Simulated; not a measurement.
# Run report: C$_{2}$H$_{4}$FNSi, nudged elastic band

The run: nudged elastic band of C$_{2}$H$_{4}$FNSi. Method and program: RKS revPBE/def2-SVP.

It belongs to a series of runs on one base structure; here: band between the two ends.

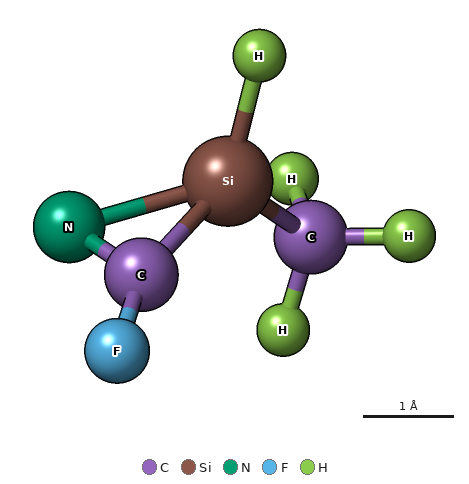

*The starting structure (ball-and-stick view, seen at a tilt).*

Bond lengths as drawn: C–F 1.34 Å, C–H 1.11 Å, C–N 1.28 Å, C–Si 1.80 to 1.88 Å, H–Si 1.50 Å and N–Si 1.86 Å.

Summary:

| quantity | value |
| --- | --- |
| outcome | converged |
| highest image above the start | 0.035 eV |
| highest image above the end | 0.035 eV |
| hardware | 2 threads of AMD EPYC (Zen 5), 128 GiB of memory available, shared host |
| wall time | 18 s (CPU time 34 s) |
| peak memory | 0.15 GiB |

Whether the highest image is a saddle point, and of what order, was not checked.

Input file:
```yaml
crystal:
  periodic: [false, false, false]
  atoms:
    - { symbol: C, position_ang: [-1.333899, -0.479681, -0.248966] }
    - { symbol: Si, position_ang: [0.231073, 0.129833, 0.594229] }
    - { symbol: "N", position_ang: [1.884249, -0.513177, 0.033147] }
    - { symbol: C, position_ang: [1.695643, 0.714929, -0.275618] }
    - { symbol: F, position_ang: [2.510561, 1.550673, -0.93114] }
    - { symbol: H, position_ang: [-1.156265, -0.647986, -1.329291] }
    - { symbol: H, position_ang: [-2.156579, 0.256195, -0.132926] }
    - { symbol: H, position_ang: [-1.66715, -1.434833, 0.209243] }
    - { symbol: H, position_ang: [0.080968, 0.377749, 2.064123] }
basis:
  gaussian: { orbitals: def2-SVP }
hamiltonian:
  xc: revpbe
neb:
  order_check: false
  images: 9
  f_tol: 0.05
  max_iterations: 60
  initial_path: idpp
  final_atoms:
    - { symbol: C, position_ang: [-1.34094716, -0.46411232, -0.23342475] }
    - { symbol: Si, position_ang: [0.30826006, -0.06538127, 0.5744774] }
    - { symbol: "N", position_ang: [1.88454887, -0.35923149, -0.3691776] }
    - { symbol: C, position_ang: [1.62122943, 0.8839034, -0.21206364] }
    - { symbol: F, position_ang: [2.31313978, 1.94901823, -0.63545803] }
    - { symbol: H, position_ang: [-1.5889931, -1.53708348, -0.08842244] }
    - { symbol: H, position_ang: [-1.30459091, -0.25253822, -1.32035179] }
    - { symbol: H, position_ang: [-2.15749467, 0.13610581, 0.21980027] }
    - { symbol: H, position_ang: [0.35344869, -0.33697866, 2.04742158] }
```

Launched with:
```bash
dft run input.yaml --threads 2 --pin off --max-ram 3072MiB --backend cpu --events-out ev --progress --plain --runs-dir out
```

The program's output:
```
Engine: dft, x86_64-unknown-linux-gnu
Functional definition: revPBE
  parameter kappa = 1.245
  parameter beta = 0.06672455060314922
  exchange = pbe_x(kappa = kappa, mu = beta*pi^2/3)
  correlation = pbe_c(beta = beta)
1064 factors; their error is unknown
mean field evaluation 1: about -14200.4479 eV, gradient 6.9e1 eV
mean field evaluation 2: about -14150.7978 eV, gradient 1.4e2 eV
mean field evaluation 4: about -14211.2952 eV, gradient 1.3e1 eV
mean field evaluation 8: about -14211.6948 eV, gradient 1.0e-1 eV
mean field evaluation 16: about -14211.6188 eV, gradient 1.6e-3 eV
mean field -14211.61876775 eV, -522.2673567337 hartree, gradient 7.6e-5 eV, S^2 0.000000; 0 other end points of the search recorded, 0 dependent functions left out
the calculation of the forces begins
reference -14211.61880514 eV, -522.2673581076 hartree; 23, 23 occupied and 71, 71 virtual orbitals, 1064 factors
1064 factors; their error is unknown
mean field evaluation 32: about -14211.6188 eV, gradient 3.0e-2 eV
mean field -14211.61880549 eV, -522.2673581205 hartree, gradient 1.9e-5 eV, S^2 0.000000; 0 other end points of the search recorded, 0 dependent functions left out
[... from here on the field's lines of each further geometry are left out, up to the last ...]
NEB iter   1: max|band force component| = 2.604e-1 eV/Å  barrier→ = 0.0434 eV  barrier← = 0.0434 eV  CI = image 5  Δτ_max = 0.0337 Å  (321 SCF iters)
NEB iter   2: max|band force component| = 1.238e-1 eV/Å  barrier→ = 0.0359 eV  barrier← = 0.0359 eV  CI = image 5  Δτ_max = 0.0199 Å  (278 SCF iters)
the calculation of the forces begins
reference -14211.61529893 eV, -522.2672292567 hartree; 23, 23 occupied and 71, 71 virtual orbitals, 1064 factors
1064 factors; their error is unknown
mean field -14211.58406134 eV, -522.2660812964 hartree, gradient 2.6e-5 eV, S^2 0.000000; 1 other end points of the search recorded, 0 dependent functions left out
the calculation of the forces begins
reference -14211.58409923 eV, -522.2660826890 hartree; 23, 23 occupied and 71, 71 virtual orbitals, 1064 factors
NEB iter   3: max|band force component| = 3.883e-2 eV/Å  barrier→ = 0.0347 eV  barrier← = 0.0347 eV  CI = image 5  Δτ_max = 0.0000 Å  (549 SCF iters)
```

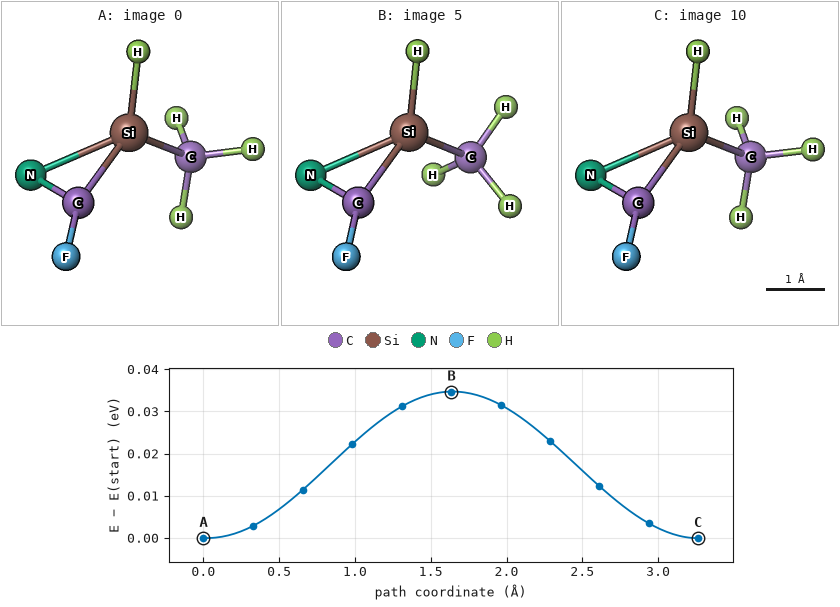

*Images of the last band (counted from 0; ball-and-stick, seen at a tilt) above the energy along the path; the line is a cubic interpolation that uses the forces.*

The highest image is number 5, 0.035 eV above the start and 0.035 eV above the end (the climbing image); start and end have the same energy. The path is 3.26 Å long. The band converged in 3 iterations.

```
Total energy: -14211.58409923 eV, -522.2660826890 hartree
Atom 0 at    -1.301914    -0.570954    -0.236783 Å, force     0.005392     0.008063    -0.003756 eV/Å
Atom 1 at     0.313318    -0.049541     0.582838 Å, force     0.036475     0.006179    -0.014401 eV/Å
Atom 2 at     1.901511    -0.193344    -0.380805 Å, force    -0.025975     0.003696     0.012805 eV/Å
Atom 3 at     1.538897     1.019808    -0.192360 Å, force     0.004020     0.000064    -0.004824 eV/Å
Atom 4 at     2.132109     2.147878    -0.604194 Å, force    -0.003646    -0.004087     0.002325 eV/Å
Atom 5 at    -1.093961    -1.309910    -1.038250 Å, force     0.000980    -0.008156     0.002524 eV/Å
Atom 6 at    -1.819074     0.293412    -0.699890 Å, force    -0.005405     0.001482     0.004971 eV/Å
Atom 7 at    -1.983497    -1.033958     0.504711 Å, force    -0.012752    -0.005548    -0.007925 eV/Å
Atom 8 at     0.401212    -0.349690     2.047534 Å, force     0.000911    -0.001692     0.008281 eV/Å
Dipole moment:    -0.626116    -0.093819     0.174318 e Å
this run last wrote the band of iteration 3 to [file]
```

The last band as extended XYZ (Å, eV, eV/Å):
```
9
Properties=species:S:1:pos:R:3:forces:R:3 image=0 energy=-14211.61877
C    -1.3339   -0.4797   -0.2490    0.0020   0.0006   0.0005
Si    0.2311    0.1298    0.5942    0.0041   0.0002   0.0024
N     1.8842   -0.5132    0.0331    0.0019  -0.0052  -0.0014
C     1.6956    0.7149   -0.2756   -0.0048   0.0028  -0.0006
F     2.5106    1.5507   -0.9311    0.0016   0.0018  -0.0034
H    -1.1563   -0.6480   -1.3293    0.0010  -0.0006  -0.0001
H    -2.1566    0.2562   -0.1329    0.0002   0.0009  -0.0008
H    -1.6671   -1.4348    0.2092   -0.0014   0.0001  -0.0006
H     0.0810    0.3777    2.0641   -0.0046  -0.0004   0.0039
9
Properties=species:S:1:pos:R:3:forces:R:3 image=1 energy=-14211.61592
C    -1.3272   -0.4981   -0.2453   -0.0002  -0.0027   0.0052
Si    0.2459    0.0884    0.5994    0.0151   0.0003  -0.0005
N     1.9003   -0.4645   -0.0516   -0.0062   0.0001   0.0050
C     1.6659    0.7753   -0.2691   -0.0025   0.0046   0.0015
F     2.4350    1.6799   -0.8881    0.0035  -0.0068  -0.0043
H    -1.1184   -0.7846   -1.2950   -0.0008   0.0077  -0.0029
H    -2.0976    0.3009   -0.2437   -0.0063  -0.0024   0.0064
H    -1.7474   -1.3754    0.2896    0.0009  -0.0073  -0.0105
H     0.1322    0.2319    2.0865   -0.0034   0.0065   0.0000
9
Properties=species:S:1:pos:R:3:forces:R:3 image=2 energy=-14211.60739
C    -1.3216   -0.5167   -0.2421    0.0001  -0.0004   0.0064
Si    0.2617    0.0497    0.6004    0.0279   0.0016  -0.0041
N     1.9106   -0.4081   -0.1360   -0.0140  -0.0001   0.0102
C     1.6358    0.8366   -0.2570   -0.0039   0.0041   0.0020
F     2.3597    1.8051   -0.8325    0.0037  -0.0105  -0.0068
H    -1.0955   -0.9219   -1.2486    0.0004   0.0103  -0.0071
H    -2.0333    0.3269   -0.3581   -0.0109  -0.0013   0.0126
H    -1.8207   -1.3036    0.3602    0.0023  -0.0147  -0.0163
H     0.1920    0.0859    2.0964   -0.0055   0.0109   0.0029
9
Properties=species:S:1:pos:R:3:forces:R:3 image=3 energy=-14211.59653
C    -1.3159   -0.5349   -0.2396    0.0000   0.0050   0.0018
Si    0.2783    0.0140    0.5982    0.0355   0.0034  -0.0081
N     1.9140   -0.3441   -0.2201   -0.0208   0.0004   0.0134
C     1.6047    0.8982   -0.2398   -0.0026   0.0015   0.0009
F     2.2843    1.9253   -0.7661    0.0016  -0.0103  -0.0067
H    -1.0848   -1.0566   -1.1902    0.0018   0.0083  -0.0064
H    -1.9648    0.3342   -0.4736   -0.0105  -0.0009   0.0147
H    -1.8850   -1.2215    0.4199    0.0002  -0.0179  -0.0161
H     0.2577   -0.0609    2.0941   -0.0051   0.0105   0.0065
9
Properties=species:S:1:pos:R:3:forces:R:3 image=4 energy=-14211.58759
C    -1.3095   -0.5529   -0.2376    0.0022   0.0094  -0.0022
Si    0.2956   -0.0189    0.5925    0.0381   0.0050  -0.0108
N     1.9106   -0.2723   -0.3024   -0.0246   0.0023   0.0140
C     1.5724    0.9596   -0.2181    0.0013  -0.0004  -0.0020
F     2.2083    2.0400   -0.6899   -0.0013  -0.0077  -0.0034
H    -1.0848   -1.1867   -1.1199    0.0028   0.0001  -0.0042
H    -1.8931    0.3227   -0.5881   -0.0092   0.0015   0.0114
H    -1.9391   -1.1311    0.4683   -0.0066  -0.0156  -0.0115
H     0.3281   -0.2067    2.0780   -0.0026   0.0055   0.0087
9
Properties=species:S:1:pos:R:3:forces:R:3 image=5 energy=-14211.58406
C    -1.3019   -0.5710   -0.2368    0.0054   0.0081  -0.0038
Si    0.3133   -0.0495    0.5828    0.0365   0.0062  -0.0144
N     1.9015   -0.1933   -0.3808   -0.0260   0.0037   0.0128
C     1.5389    1.0198   -0.1924    0.0040   0.0001  -0.0048
F     2.1321    2.1479   -0.6042   -0.0036  -0.0041   0.0023
H    -1.0940   -1.3099   -1.0382    0.0010  -0.0082   0.0025
H    -1.8191    0.2934   -0.6999   -0.0054   0.0015   0.0050
H    -1.9835   -1.0340    0.5047   -0.0128  -0.0055  -0.0079
H     0.4012   -0.3497    2.0475    0.0009  -0.0017   0.0083
9
Properties=species:S:1:pos:R:3:forces:R:3 image=6 energy=-14211.58720
C    -1.2937   -0.5897   -0.2376    0.0057   0.0062  -0.0026
Si    0.3314   -0.0782    0.5672    0.0347   0.0068  -0.0135
N     1.8893   -0.1085   -0.4533   -0.0258   0.0050   0.0105
C     1.5053    1.0777   -0.1633    0.0045   0.0019  -0.0059
F     2.0586    2.2478   -0.5075   -0.0058  -0.0018   0.0061
H    -1.1133   -1.4246   -0.9467   -0.0010  -0.0145   0.0081
H    -1.7464    0.2463   -0.8069    0.0005   0.0002  -0.0031
H    -2.0172   -0.9318    0.5294   -0.0172   0.0052  -0.0053
H     0.4745   -0.4854    2.0014    0.0044  -0.0090   0.0057
9
Properties=species:S:1:pos:R:3:forces:R:3 image=7 energy=-14211.59576
C    -1.2842   -0.6087   -0.2395    0.0026   0.0033   0.0015
Si    0.3506   -0.1064    0.5476    0.0319   0.0068  -0.0118
N     1.8745   -0.0195   -0.5186   -0.0238   0.0043   0.0081
C     1.4704    1.1318   -0.1314    0.0033   0.0037  -0.0056
F     1.9839    2.3380   -0.4047   -0.0064  -0.0003   0.0091
H    -1.1406   -1.5280   -0.8457   -0.0039  -0.0148   0.0124
H    -1.6728    0.1843   -0.9084    0.0051  -0.0040  -0.0084
H    -2.0423   -0.8242    0.5406   -0.0151   0.0137  -0.0069
H     0.5492   -0.6136    1.9430    0.0062  -0.0127   0.0017
9
Properties=species:S:1:pos:R:3:forces:R:3 image=8 energy=-14211.60647
C    -1.2738   -0.6279   -0.2421   -0.0006   0.0023   0.0068
Si    0.3712   -0.1345    0.5245    0.0258   0.0053  -0.0074
N     1.8572    0.0721   -0.5770   -0.0179   0.0039   0.0056
C     1.4341    1.1811   -0.0975    0.0029   0.0041  -0.0053
F     1.9074    2.4176   -0.2975   -0.0053   0.0002   0.0092
H    -1.1756   -1.6177   -0.7365   -0.0052  -0.0133   0.0113
H    -1.5999    0.1078   -1.0030    0.0058  -0.0054  -0.0106
H    -2.0582   -0.7121    0.5377   -0.0110   0.0147  -0.0079
H     0.6261   -0.7328    1.8741    0.0056  -0.0118  -0.0018
9
Properties=species:S:1:pos:R:3:forces:R:3 image=9 energy=-14211.61526
C    -1.2626   -0.6474   -0.2451   -0.0029   0.0020   0.0048
Si    0.3937   -0.1625    0.4989    0.0140   0.0018  -0.0022
N     1.8373    0.1653   -0.6282   -0.0090   0.0029   0.0029
C     1.3968    1.2252   -0.0611    0.0023   0.0030  -0.0040
F     1.8289    2.4862   -0.1869   -0.0028   0.0003   0.0059
H    -1.2173   -1.6915   -0.6214   -0.0042  -0.0063   0.0073
H    -1.5289    0.0181   -1.0895    0.0046  -0.0057  -0.0060
H    -2.0652   -0.5970    0.5194   -0.0056   0.0089  -0.0061
H     0.7061   -0.8428    1.7968    0.0035  -0.0068  -0.0026
9
Properties=species:S:1:pos:R:3:forces:R:3 image=10 energy=-14211.61881
C    -1.2988   -0.5825   -0.2095   -0.0059  -0.0039  -0.0016
Si    0.3666   -0.1237    0.5306   -0.0010   0.0041   0.0020
N     1.8684   -0.0578   -0.5655    0.0025  -0.0016  -0.0005
C     1.4874    1.0991   -0.1709   -0.0052   0.0020   0.0020
F     2.0157    2.2975   -0.4490    0.0025  -0.0007  -0.0016
H    -1.4135   -1.6869   -0.2392   -0.0004   0.0077   0.0002
H    -1.3893   -0.1889   -1.2412    0.0008  -0.0026   0.0062
H    -2.1290   -0.1725    0.4030    0.0063  -0.0028  -0.0048
H     0.5811   -0.6305    1.9244    0.0005  -0.0024  -0.0018
```
